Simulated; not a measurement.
# C₂F₄O: trial inputs and their diagnosis

3 inputs were typed for C₂F₄O. Each is run as it stands; the log then has to tell whether the result can be used.

Computed with an electronic-structure code, Gaussian basis. Level: the settings change from run to run.

### Step 1. The relaxed structure

The structure was relaxed beforehand with PBE0-D4 in a triple-zeta def2 set.

7 atoms, charge 0, spin multiplicity 1.

Atoms are counted from 1 here; the program's logs count them from 0.

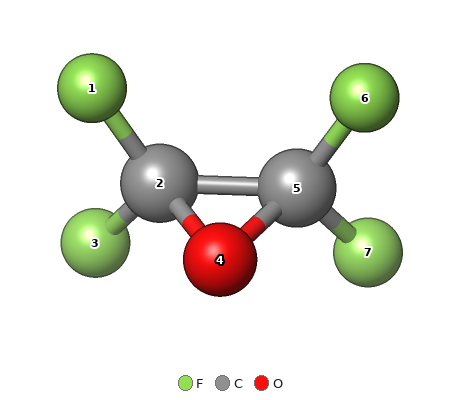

The geometry (fluorine green, carbon grey, oxygen red); atoms are numbered from 1 in the order of the file.

### Step 2. Input 1

Contents of in.yaml:

```yaml
crystal:
  periodic: [false, false, false]
  atoms:
    - {symbol: F, position_ang: [-0.308058, -1.170472, 1.357953]}
    - {symbol: C, position_ang: [-0.119923, -0.707212, 0.138730]}
    - {symbol: F, position_ang: [-0.611672, -1.552368, -0.744673]}
    - {symbol: O, position_ang: [1.144563, -0.197788, -0.136382]}
    - {symbol: C, position_ang: [0.080193, 0.697284, -0.145254]}
    - {symbol: F, position_ang: [0.089851, 1.622257, 0.793280]}
    - {symbol: F, position_ang: [-0.213754, 1.240398, -1.309353]}
basis:
  gaussian: {orbitals: cc-pCVTZ}
magnetization: {spin_polarized: true, initial_magnetization: 0}
hamiltonian: {xc: {name: CCSD(T)}}
accuracy: high
output: {forces: true}
```

The run is started by

```bash
> dft run in.yaml --threads 4 --pin off --events-out ev --progress --plain --max-ram 10444MiB
```

What it wrote:

```text
Error: YAML parse error: error: line 14 column 19: hamiltonian.xc: no functional is named "CCSD(T)"; the names, which are not case-sensitive, are SVWN5, SPW92, PBE, PBE0, PBEsol, revPBE, revPBE0, RPBE, rPW86-PBE, HSE06, wPBEh, LC-wPBE, HISS, HF, BLYP, B3LYP, B3LYP5, BHLYP, CAM-B3LYP, r2SCAN, r2SCANh, r2SCAN0, r2SCAN50, B97, wB97, wB97X, wB97X-V, B97M-V, wB97M-V, B2PLYP, B2GP-PLYP, PBE0-DH, PBE-QIDH
  --> <input>:14:19
   |
12 |   gaussian: {orbitals: cc-pCVTZ}
13 | magnetization: {spin_polarized: true, initial_magnetization: 0}
14 | hamiltonian: {xc: {name: CCSD(T)}}
   |                   ^ hamiltonian.xc: no functional is named "CCSD(T)"; the names, which are not case-sensitive, are SVWN5, SPW92, PBE, PBE0, PBEsol, revPBE, revPBE0, RPBE, rPW86-PBE, HSE06, wPBEh, LC-wPBE, HISS, HF, BLYP, B3LYP, B3LYP5, BHLYP, CAM-B3LYP, r2SCAN, r2SCANh, r2SCAN0, r2SCAN50, B97, wB97, wB97X, wB97X-V, B97M-V, wB97M-V, B2PLYP, B2GP-PLYP, PBE0-DH, PBE-QIDH
15 | accuracy: high
16 | output: {forces: true}
   |
```

Wall time 0.05 s (4 threads of Intel Xeon 6975P-C, shared host).

What is wrong: Refused before any calculation. The method's name isn't one that the program takes here. To mend it, set xc to hf, put the coupled-cluster method under correlation, and drop any dispersion key.

### Step 3. Input 2

Contents of in.yaml:

```yaml
crystal:
  periodic: [false, false, false]
  atoms:
    - {symbol: D, position_ang: [-0.308058, -1.170472, 1.357953]}
    - {symbol: C, position_ang: [-0.119923, -0.707212, 0.138730]}
    - {symbol: F, position_ang: [-0.611672, -1.552368, -0.744673]}
    - {symbol: O, position_ang: [1.144563, -0.197788, -0.136382]}
    - {symbol: C, position_ang: [0.080193, 0.697284, -0.145254]}
    - {symbol: F, position_ang: [0.089851, 1.622257, 0.793280]}
    - {symbol: F, position_ang: [-0.213754, 1.240398, -1.309353]}
basis:
  gaussian: {orbitals: def2-TZVP}
hamiltonian: {xc: {name: SPW92}}
output: {forces: true}
```

Same command.

What it wrote:

```text
Error: YAML parse error: error: line 4 column 16: `D` is not an element symbol (H … Og, case-exact)
 --> <input>:4:16
  |
2 |   periodic: [false, false, false]
3 |   atoms:
4 |     - {symbol: D, position_ang: [-0.308058, -1.170472, 1.357953]}
  |                ^ `D` is not an element symbol (H … Og, case-exact)
5 |     - {symbol: C, position_ang: [-0.119923, -0.707212, 0.138730]}
6 |     - {symbol: F, position_ang: [-0.611672, -1.552368, -0.744673]}
  |
```

Wall time 0.05 s (4 threads of Intel Xeon 6975P-C, shared host).

**Diagnosis.** The program refused the input. An element symbol is wrong. To mend it, correct the symbol.

### Step 4. Input 3

Contents of in.yaml:

```yaml
crystal:
  periodic: [false, false, false]
  atoms:
    - {symbol: F, position_ang: [-0.308058, -1.170472, 1.357953]}
    - {symbol: C, position_ang: [-0.119923, -0.707212, 0.138730]}
    - {symbol: F, position_ang: [-0.611672, -1.552368, -0.744673]}
    - {symbol: O, position_ang: [1.144563, -0.197788, -0.136382]}
    - {symbol: C, position_ang: [0.080193, 0.697284, -0.145254]}
    - {symbol: F, position_ang: [0.089851, 1.622257, 0.793280]}
    - {symbol: F, position_ang: [-0.213754, 1.240398, -1.309353]}
basis:
  gaussian: {orbitals: def2-TZVPP, final_grid: {core_spheres: 8, valence_spheres: 7, degree: 23}}
total_charge: -1
magnetization: {spin_polarized: true, initial_magnetization: 1}
hamiltonian: {xc: {name: B2PLYP}, dispersion: d2}
scf: {lower_state_search: full}
output: {forces: true}
```

Same command.

What it wrote:

```text
Error: YAML parse error: error: line 15 column 47: hamiltonian.dispersion: `d2` is not `none`, `rvv10`, `d3bj`, `d3bjatm`, `d4` or a map `{method: …, s8: …, a1: …, a2_bohr: …}` (numbers without units, a2 in bohr) or `{method: …, functional: …}`
  --> <input>:15:47
   |
13 | total_charge: -1
14 | magnetization: {spin_polarized: true, initial_magnetization: 1}
15 | hamiltonian: {xc: {name: B2PLYP}, dispersion: d2}
   |                                               ^ hamiltonian.dispersion: `d2` is not `none`, `rvv10`, `d3bj`, `d3bjatm`, `d4` or a map `{method: …, s8: …, a1: …, a2_bohr: …}` (numbers without units, a2 in bohr) or `{method: …, functional: …}`
16 | scf: {lower_state_search: full}
17 | output: {forces: true}
   |
```

Wall time 0.05 s (4 threads of Intel Xeon 6975P-C, shared host).

What is wrong: Refused before any calculation. d2 isn't among the dispersion terms that the program offers. It also asks for charge -1 and multiplicity 2, another species or state than the molecule above. Fix: name d3bj, d3bjatm, d4 or rvv10, or leave the key out, and set charge and spin to those of the species named.

### Step 5. How the tries ended

```csv
input,level,ended,cause,time
1,CCSD(T)/cc-pCVTZ,refused,the method's name isn't one that the program takes here,0.05 s
2,SPW92/def2-TZVP,refused,an element symbol is wrong,0.05 s
3,B2PLYP/def2-TZVPP,refused,d2 isn't among the dispersion terms that the program offers,0.05 s
```

In words: 3 refused. A refusal costs next to no computing time.
